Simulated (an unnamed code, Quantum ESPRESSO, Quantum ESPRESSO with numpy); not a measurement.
# Quantum ESPRESSO and the unnamed code on the carriers of Ca2SeO (invented, started as CuAu-ordered zincblende), part 3 of 4

Wanted: the same band-edge quantities of Ca2SeO (invented, started as CuAu-ordered zincblende) from two programs at one cell.

Quantum ESPRESSO 7.5 and the unnamed code; DFT PBEsol, scalar-relativistic, plane waves, GBRV ultrasoft pseudopotentials (the session's first sound run).

So far. Step 2 (Ground state, Quantum ESPRESSO): At this level the gap is 1.83 eV on the k-mesh of the self-consistent run, which can miss the band edges. Step 4 (Effective masses, Quantum ESPRESSO): The refined gap is 1.829 eV, within a few meV of the value on the ground-state mesh.

## (5) Transport from the interpolated bands, Quantum ESPRESSO

The bands are interpolated by star functions and summed on a fine mesh. With rigid bands and one relaxation time τ, the Seebeck coefficient is free of τ and the conductivities scale with it.

This step: DFT PBEsol, scalar-relativistic, plane waves, GBRV ultrasoft pseudopotentials (Quantum ESPRESSO with numpy post-processing).

This step gave:

```yaml
hole_density_of_states_mass_at_300_k: 0.798 m_e, all valleys
electron_density_of_states_mass_at_300_k: 0.464 m_e, all valleys; rough where light
gap_used: 1.829 eV
```

Mean of the diagonal. Seebeck coefficient against n-type doping:

```tsv
n-type doping (cm^-3)	300 K (μV/K)	600 K (μV/K)	900 K (μV/K)
1.0e17	-591	-685	-741
1.0e18	-394	-487	-543
3.0e18	-301	-393	-448
1.0e19	-204	-292	-346
3.0e19	-127	-204	-256
1.0e20	-65.6	-122	-165
3.0e20	-34.8	-68.1	-98.7
1.0e21	-17.2	-34.5	-51.1
```

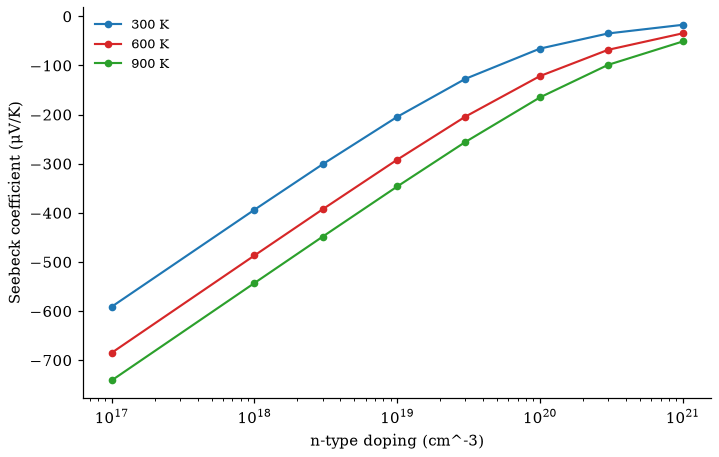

Seebeck coefficient against n-type doping.

Mean of the diagonal. Table of Seebeck coefficient by p-type doping:

```tsv
p-type doping (cm^-3)	300 K (μV/K)	600 K (μV/K)	900 K (μV/K)
1.0e17	667	822	934
1.0e18	469	624	736
3.0e18	376	529	641
1.0e19	277	428	538
3.0e19	194	338	446
1.0e20	121	251	348
3.0e20	88.4	192	268
1.0e21	84.7	146	194
```

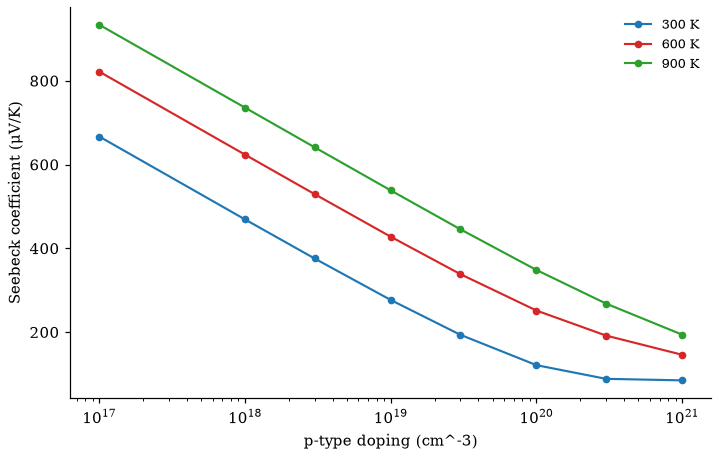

Seebeck coefficient, plotted against p-type doping.

Settings: bands on 12×12×14 points, 1445 star functions (5 a point), sums on 70×70×81; no shift of the gap.

## (6) Deformation potentials, Quantum ESPRESSO

Levels of different cells share no zero. Differences between bands need none; single edges are taken against the potential at the nuclei and a deep semicore band.

Numbers from this step:

| Quantity | Value |
| --- | --- |
| modulus for uniform scaling (Voigt) | 68 GPa |
| conduction volume potential | 5.172 eV, from the deepest semicore band |
| valence volume potential | 4.115 eV, from the deepest semicore band |
| longitudinal constants | 159.6, 159.6, 98.4 GPa, along x, y and z of the run's Cartesian frame, ions relaxed |
| effective acoustic potentials | 5.04, 4.44 eV, electrons and holes, as the scattering model takes them: the volume part, with a shear part where a uniaxial potential or b and d were obtained; below cubic symmetry the r.m.s. over the strain directions that were run, each counted once |
| bulk modulus | 61.2 GPa |
| volume deformation potential of the gap | 1.057 eV, dE_gap/dlnV |
| pressure coefficient of the gap | -21.1 meV/GPa |

Central differences at +-0.01; hydro per unit volume strain; mean over a degenerate set; potential at the nuclei: smooth potential under a Gaussian of 0.2 Å, mean over atoms; neither reference gives absolute potentials. Deformation, by row:

```tsv
strain	band	point	kx (Å⁻¹)	ky (Å⁻¹)	kz (Å⁻¹)	dE/d(strain), from the electrostatic potential at the nuclei (eV)	the same from the deepest semicore band (eV)	lowest branch less the mean (eV)	highest branch less the mean (eV)
hydro	conduction	Γ	0	0	0	4.085	5.172	-	-
hydro	valence	Γ	0	0	0	3.027	4.115	-	-
xx	conduction	Γ	0	0	0	5.695	6.944	-	-
xx	valence	Γ	0	0	0	5.029	6.278	-	-
zz	conduction	Γ	0	0	0	0.865	1.603	-	-
zz	valence	Γ	0	0	0	-0.963	-0.225	-	-
```

One per cent more volume, by uniform scaling, moves the gap of 1.83 eV by +11 meV.

## (7) Zone-centre phonons and dielectric response, Quantum ESPRESSO

Polar scattering is set by the two dielectric constants and the longitudinal optical modes, which linear response at the zone centre gives.

This step: DFT PBEsol, scalar-relativistic, plane waves, GBRV ultrasoft pseudopotentials (Quantum ESPRESSO 7.5).

ph.in

```
phonons
 &inputph
    prefix='x',
    outdir='./tmp',
    fildyn='g.dyn',
    tr2_ph=1.0d-16,
    epsil=.true.,
 /
0.000000000 0.000000000 0.000000000
```

scf.in

```
 &control
    calculation='scf',
    prefix='x',
    outdir='./tmp',
    pseudo_dir='./pseudo',
    tprnfor=.true.,
    tstress=.true.,
 /
 &system
    ibrav=0,
    nat=4,
    ntyp=3,
    ecutwfc=45.0,
    ecutrho=270.0,
    occupations='fixed',
    nbnd=18,
 /
 &electrons
    conv_thr=1.0d-12,
    mixing_beta=0.7,
    electron_maxstep=100,
 /
ATOMIC_SPECIES
 O      15.9990  O.upf
 Se     78.9710  Se.upf
 Ca     40.0780  Ca.upf
CELL_PARAMETERS angstrom
     4.569271636    0.000000000    0.000000000
     0.000000000    4.569271636    0.000000000
     0.000000000    0.000000000    3.947503825
ATOMIC_POSITIONS crystal
 O      0.000000000   0.000000000   0.000000000
 Se     0.500000000   0.500000000   0.500000000
 Ca     0.000000000   0.500000000   0.000000000
 Ca     0.500000000   0.000000000   1.000000000
K_POINTS automatic
 6 6 4 0 0 0
```

On the command line:

```sh
$ OMP_NUM_THREADS=1 mpirun -n 4 ph.x -nk 4 -in ph.in > ph.out
```

The log of the run:

```text
[banner, memory and clock lines left out]
Program PHONON v.7.5

     ./tmp/x.save/

     IMPORTANT: XC functional enforced from input :
     Exchange-correlation= PBESOL
                           (   1   4  10   8   0   0   0)
     Any further DFT definition will be discarded
     Please, verify this is what you really want

     G-vector sticks info

     Check: negative core charge=   -0.000002
     Reading collected, re-writing distributed wavefunctions in ./tmp/

     Number and degeneracy of irreps per q-point
       N         xq(1)         xq(2)         xq(3)   N irreps
       1   0.000000000   0.000000000   0.000000000       8
        1   1   1   1   2   2   2   2

     Calculation of q =    0.0000000   0.0000000   0.0000000

     phonons

     bravais-lattice index     =            0
     lattice parameter (alat)  =       8.6347  a.u.
     unit-cell volume          =     556.1771 (a.u.)^3
     number of atoms/cell      =            4
     number of atomic types    =            3
     kinetic-energy cut-off    =      45.0000  Ry
     charge density cut-off    =     270.0000  Ry
     convergence threshold     =      1.0E-16
     beta                      =       0.7000
     number of iterations used =            4
     Exchange-correlation= PBESOL
                           (   1   4  10   8   0   0   0)

     celldm(1)=    8.63467  celldm(2)=    0.00000  celldm(3)=    0.00000
     celldm(4)=    0.00000  celldm(5)=    0.00000  celldm(6)=    0.00000

     crystal axes: (cart. coord. in units of alat)
               a(1) = (  1.0000  0.0000  0.0000 )
               a(2) = (  0.0000  1.0000  0.0000 )
               a(3) = (  0.0000  0.0000  0.8639 )

     reciprocal axes: (cart. coord. in units 2 pi/alat)
               b(1) = (  1.0000  0.0000  0.0000 )
               b(2) = (  0.0000  1.0000  0.0000 )
               b(3) = (  0.0000  0.0000  1.1575 )

     Atoms inside the unit cell:

     Cartesian axes

     site n.  atom      mass           positions (alat units)
        1  O      15.9990   tau(    1) = (    0.00000    0.00000    0.00000  )
        2  Se     78.9710   tau(    2) = (    0.50000    0.50000    0.43196  )
        3  Ca     40.0780   tau(    3) = (    0.00000    0.50000    0.00000  )
        4  Ca     40.0780   tau(    4) = (    0.50000    0.00000    0.86392  )

     Computing dynamical matrix for
                    q = (   0.0000000   0.0000000   0.0000000 )

     17 Sym.Ops. (with q -> -q+G )

     G cutoff =  509.9126  (  41667 G-vectors)     FFT grid: ( 45, 45, 40)
     G cutoff =  339.9417  (  22707 G-vectors)  smooth grid: ( 40, 40, 32)
     number of k points=    30
                       cart. coord. in units 2pi/alat
        k(    1) = (   0.0000000   0.0000000   0.0000000), wk =   0.0138889
        k(    2) = (   0.0000000   0.0000000   0.2893773), wk =   0.0277778
        k(    3) = (   0.0000000   0.0000000  -0.5787546), wk =   0.0138889
        k(    4) = (   0.0000000   0.1666667   0.0000000), wk =   0.0555556
        k(    5) = (   0.0000000   0.1666667   0.2893773), wk =   0.1111111
        k(    6) = (   0.0000000   0.1666667  -0.5787546), wk =   0.0555556
        k(    7) = (   0.0000000   0.3333333   0.0000000), wk =   0.0555556
        k(    8) = (   0.0000000   0.3333333   0.2893773), wk =   0.1111111
        k(    9) = (   0.0000000   0.3333333  -0.5787546), wk =   0.0555556
        k(   10) = (   0.0000000  -0.5000000   0.0000000), wk =   0.0277778
        k(   11) = (   0.0000000  -0.5000000   0.2893773), wk =   0.0555556
        k(   12) = (   0.0000000  -0.5000000  -0.5787546), wk =   0.0277778
        k(   13) = (   0.1666667   0.1666667   0.0000000), wk =   0.0555556
        k(   14) = (   0.1666667   0.1666667   0.2893773), wk =   0.1111111
        k(   15) = (   0.1666667   0.1666667  -0.5787546), wk =   0.0555556
        k(   16) = (   0.1666667   0.3333333   0.0000000), wk =   0.1111111
[...]
k(   23) = (   0.3333333   0.3333333   0.2893773), wk =   0.1111111
        k(   24) = (   0.3333333   0.3333333  -0.5787546), wk =   0.0555556
        k(   25) = (   0.3333333  -0.5000000   0.0000000), wk =   0.0555556
        k(   26) = (   0.3333333  -0.5000000   0.2893773), wk =   0.1111111
        k(   27) = (   0.3333333  -0.5000000  -0.5787546), wk =   0.0555556
        k(   28) = (  -0.5000000  -0.5000000   0.0000000), wk =   0.0138889
        k(   29) = (  -0.5000000  -0.5000000   0.2893773), wk =   0.0277778
        k(   30) = (  -0.5000000  -0.5000000  -0.5787546), wk =   0.0138889

     PseudoPot. # 1 for O  read from file:
     ./pseudo/O.upf
     Pseudo is Ultrasoft + core correction, Zval =  6.0
     Using radial grid of  737 points,  5 beta functions with:
                l(1) =   0
                l(2) =   0
                l(3) =   1
                l(4) =   1
                l(5) =   2
     Q(r) pseudized with  8 coefficients,  rinner =    0.900   0.900   0.900
                                                       0.900   0.900

     PseudoPot. # 2 for Se read from file:
     ./pseudo/Se.upf
     Pseudo is Ultrasoft + core correction, Zval =  6.0
     Using radial grid of  877 points,  6 beta functions with:
                l(1) =   0
                l(2) =   0
                l(3) =   1
                l(4) =   1
                l(5) =   2
                l(6) =   2
     Q(r) pseudized with  8 coefficients,  rinner =    1.300   1.300   1.300
                                                       1.300   1.300

     PseudoPot. # 3 for Ca read from file:
     ./pseudo/Ca.upf
     Pseudo is Ultrasoft + core correction, Zval = 10.0
     Using radial grid of  845 points,  6 beta functions with:
                l(1) =   0
                l(2) =   0
                l(3) =   1
                l(4) =   1
                l(5) =   2
                l(6) =   2
     Q(r) pseudized with  8 coefficients,  rinner =    1.500   1.500   1.500
                                                       1.500   1.500

     Mode symmetry, D_4h(4/mmm) point group:

     Electric field:
     Dielectric constant
     Born effective charges as d Force / d E

     Atomic displacements:
     There are    8 irreducible representations

     Representation     1      1 modes -  To be done

     Representation     2      1 modes -  To be done

     Representation     3      1 modes -  To be done

     Representation     4      1 modes -  To be done

     Representation     5      2 modes -  To be done

     Representation     6      2 modes -  To be done

     Representation     7      2 modes -  To be done

     Representation     8      2 modes -  To be done

     Alpha used in Ewald sum =   2.5000

     Electric Fields Calculation

[...]
Ez  (        0.00000        0.00000        2.30153 )
           atom    4  Ca    Mean Z*:        2.46687
      Ex  (        2.59574        0.00000        0.00000 )
      Ey  (        0.00000        2.50334        0.00000 )
      Ez  (        0.00000        0.00000        2.30153 )

          Effective charges Sum: Mean:       -0.10319
             -0.00703        0.00000        0.00000
              0.00000       -0.00703        0.00000
              0.00000        0.00000       -0.29552

          Effective charges (d Force / dE) in cartesian axis with asr applied:
           atom    1  O     Mean Z*:       -2.70911
      E*x (       -3.29727        0.00000        0.00000 )
      E*y (        0.00000       -3.29727        0.00000 )
      E*z (        0.00000        0.00000       -1.53280 )
           atom    2  Se    Mean Z*:       -2.27622
      E*x (       -1.80533        0.00000        0.00000 )
      E*y (        0.00000       -1.80533        0.00000 )
      E*z (        0.00000        0.00000       -3.21802 )
           atom    3  Ca    Mean Z*:        2.49267
      E*x (        2.50509        0.00000        0.00000 )
      E*y (        0.00000        2.59750        0.00000 )
      E*z (        0.00000        0.00000        2.37541 )
           atom    4  Ca    Mean Z*:        2.49267
      E*x (        2.59750        0.00000        0.00000 )
      E*y (        0.00000        2.50509        0.00000 )
      E*z (        0.00000        0.00000        2.37541 )

     Representation #   1 mode #   1

     Self-consistent Calculation

      thresh= 1.000E-02 alpha_mix =  0.700 |ddv_scf|^2 =  2.727E-06

      thresh= 1.651E-04 alpha_mix =  0.700 |ddv_scf|^2 =  1.557E-07

      thresh= 3.946E-05 alpha_mix =  0.700 |ddv_scf|^2 =  7.867E-09

      thresh= 8.870E-06 alpha_mix =  0.700 |ddv_scf|^2 =  2.098E-11

      thresh= 4.581E-07 alpha_mix =  0.700 |ddv_scf|^2 =  1.843E-13

      thresh= 4.293E-08 alpha_mix =  0.700 |ddv_scf|^2 =  6.774E-15

      thresh= 8.230E-09 alpha_mix =  0.700 |ddv_scf|^2 =  3.062E-16

      thresh= 1.750E-09 alpha_mix =  0.700 |ddv_scf|^2 =  1.483E-17

     End of self-consistent calculation

     Convergence has been achieved

     Representation #   2 mode #   2

     Self-consistent Calculation

[...]
End of self-consistent calculation

     Convergence has been achieved

     Representation #   3 mode #   3

     Self-consistent Calculation

[...]
End of self-consistent calculation

     Convergence has been achieved

     Representation #   4 mode #   4

     Self-consistent Calculation

[...]
End of self-consistent calculation

     Convergence has been achieved

     Representation #   5 modes #   5   6

     Self-consistent Calculation

[...]
End of self-consistent calculation

     Convergence has been achieved

     Representation #   6 modes #   7   8

     Self-consistent Calculation

[...]
End of self-consistent calculation

     Convergence has been achieved

     Representation #   7 modes #   9  10

     Self-consistent Calculation

[...]
End of self-consistent calculation

     Convergence has been achieved

     Representation #   8 modes #  11  12

     Self-consistent Calculation

      thresh= 1.000E-02 alpha_mix =  0.700 |ddv_scf|^2 =  1.262E-06

      thresh= 1.123E-04 alpha_mix =  0.700 |ddv_scf|^2 =  3.418E-07

      thresh= 5.847E-05 alpha_mix =  0.700 |ddv_scf|^2 =  5.076E-09

      thresh= 7.124E-06 alpha_mix =  0.700 |ddv_scf|^2 =  3.161E-11

      thresh= 5.622E-07 alpha_mix =  0.700 |ddv_scf|^2 =  1.842E-12

      thresh= 1.357E-07 alpha_mix =  0.700 |ddv_scf|^2 =  2.767E-14

      thresh= 1.663E-08 alpha_mix =  0.700 |ddv_scf|^2 =  1.582E-15

      thresh= 3.978E-09 alpha_mix =  0.700 |ddv_scf|^2 =  2.309E-17

     End of self-consistent calculation

     Convergence has been achieved

     Number of q in the star =    1
     List of q in the star:
          1   0.000000000   0.000000000   0.000000000

          Dielectric constant in cartesian axis

          (       4.722988376       0.000000000       0.000000000 )
          (       0.000000000       4.722988376       0.000000000 )
          (       0.000000000       0.000000000       5.794526456 )

          Effective charges (d Force / dE) in cartesian axis without acoustic sum rule applied (asr)

           atom    1  O     Mean Z*:       -2.73491
      Ex  (       -3.29903        0.00000        0.00000 )
      Ey  (        0.00000       -3.29903        0.00000 )
      Ez  (        0.00000        0.00000       -1.60667 )
           atom    2  Se    Mean Z*:       -2.30202
      Ex  (       -1.80708        0.00000        0.00000 )
      Ey  (        0.00000       -1.80708        0.00000 )
      Ez  (        0.00000        0.00000       -3.29190 )
           atom    3  Ca    Mean Z*:        2.46687
      Ex  (        2.50334        0.00000        0.00000 )
      Ey  (        0.00000        2.59574        0.00000 )
      Ez  (        0.00000        0.00000        2.30153 )
           atom    4  Ca    Mean Z*:        2.46687
      Ex  (        2.59574        0.00000        0.00000 )
      Ey  (        0.00000        2.50334        0.00000 )
      Ez  (        0.00000        0.00000        2.30153 )

          Effective charges Sum: Mean:       -0.10319
             -0.00703        0.00000        0.00000
              0.00000       -0.00703        0.00000
              0.00000        0.00000       -0.29552

          Effective charges (d Force / dE) in cartesian axis with asr applied:
           atom    1  O     Mean Z*:       -2.70911
      E*x (       -3.29727        0.00000        0.00000 )
      E*y (        0.00000       -3.29727        0.00000 )
      E*z (        0.00000        0.00000       -1.53280 )
           atom    2  Se    Mean Z*:       -2.27622
      E*x (       -1.80533        0.00000        0.00000 )
      E*y (        0.00000       -1.80533        0.00000 )
      E*z (        0.00000        0.00000       -3.21802 )
           atom    3  Ca    Mean Z*:        2.49267
      E*x (        2.50509        0.00000        0.00000 )
      E*y (        0.00000        2.59750        0.00000 )
      E*z (        0.00000        0.00000        2.37541 )
           atom    4  Ca    Mean Z*:        2.49267
      E*x (        2.59750        0.00000        0.00000 )
      E*y (        0.00000        2.50509        0.00000 )
      E*z (        0.00000        0.00000        2.37541 )

     Diagonalizing the dynamical matrix

     q = (    0.000000000   0.000000000   0.000000000 )

 **************************************************************************
     freq (    1) =      -0.146418 [THz] =      -4.883993 [cm-1]
     freq (    2) =      -0.146418 [THz] =      -4.883993 [cm-1]
     freq (    3) =      -0.106496 [THz] =      -3.552334 [cm-1]
     freq (    4) =       1.569977 [THz] =      52.368783 [cm-1]
     freq (    5) =       4.476118 [THz] =     149.307237 [cm-1]
     freq (    6) =       4.476118 [THz] =     149.307237 [cm-1]
     freq (    7) =       4.637918 [THz] =     154.704295 [cm-1]
     freq (    8) =       6.321301 [THz] =     210.855909 [cm-1]
     freq (    9) =       7.310095 [THz] =     243.838528 [cm-1]
     freq (   10) =       7.310095 [THz] =     243.838528 [cm-1]
     freq (   11) =       9.172377 [THz] =     305.957550 [cm-1]
     freq (   12) =       9.172377 [THz] =     305.957550 [cm-1]
 **************************************************************************

     Mode symmetry, D_4h(4/mmm) point group:

     freq (   1-   2) =         -4.9  [cm-1]   --> E_u  X_5' M_5'  I
     freq (   3-   3) =         -3.6  [cm-1]   --> A_2u X_4' M_4'  I
     freq (   4-   4) =         52.4  [cm-1]   --> B_2u X_3' M_3'
     freq (   5-   6) =        149.3  [cm-1]   --> E_u  X_5' M_5'  I
     freq (   7-   7) =        154.7  [cm-1]   --> A_2u X_4' M_4'  I
     freq (   8-   8) =        210.9  [cm-1]   --> A_2u X_4' M_4'  I
     freq (   9-  10) =        243.8  [cm-1]   --> E_u  X_5' M_5'  I
     freq (  11-  12) =        306.0  [cm-1]   --> E_u  X_5' M_5'  I
```

ε∞:

```
4.72 0.00 0.00
0.00 4.72 0.00
0.00 0.00 5.79
```

Born charge (rows field, columns displacement), before the sum rule (e), principal values of the symmetric part by kind of site:

```tsv
atom	atoms with these values	low	middle	high	mean
O1	1	-3.30	-3.30	-1.61	-2.73
Se2	1	-3.29	-1.81	-1.81	-2.30
Ca3	2	2.30	2.50	2.60	2.47
```

In full for O1:

```
-3.30  0.00  0.00
 0.00 -3.30  0.00
 0.00  0.00 -1.61
```

Normalised displacements of the dynamical-matrix file; no sum rule. Modes at Γ, with each element's share of the kinetic energy:

```tsv
mode	frequency (cm⁻¹)	symmetry	O %	Se %	Ca %
1	-4.9	E_u X_5' M_5' I	9	45	46
2	-4.9	E_u X_5' M_5' I	9	45	46
3	-3.6	A_2u X_4' M_4' I	9	45	46
4	52.4	B_2u X_3' M_3'	0	0	100
5	149.3	E_u X_5' M_5' I	5	53	41
6	149.3	E_u X_5' M_5' I	5	53	41
7	154.7	A_2u X_4' M_4' I	5	55	40
8	210.9	A_2u X_4' M_4' I	86	0	14
9	243.8	E_u X_5' M_5' I	14	1	85
10	243.8	E_u X_5' M_5' I	14	1	85
11	306.0	E_u X_5' M_5' I	71	1	28
12	306.0	E_u X_5' M_5' I	71	1	28
```

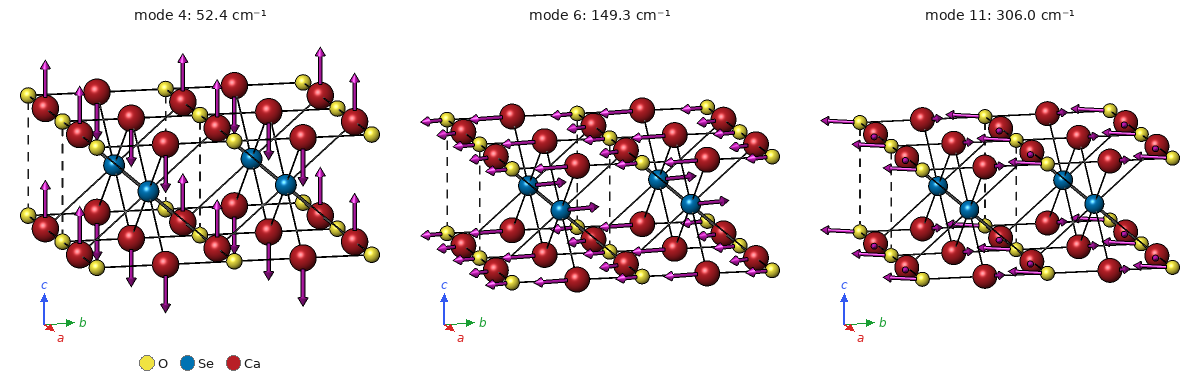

Displacement patterns of modes 4, 6 and 11 at Γ; arrows are exaggerated. 2×2×1 cells are drawn. Some periodic images of atoms are drawn too.

[end of part 3 of 4]

[Launcher and loader lines and one remark on files are left out of these logs.]

[Logs are printed without paths, hosts, clocks, repeated set-up lines and the standing remarks that a program may print on its own settings, such as how far it seeks lower states.]

[Hosts, paths, dates, database ids (printed as entryN), source tags and the programs' standing remarks are cut or masked in the printed files.]
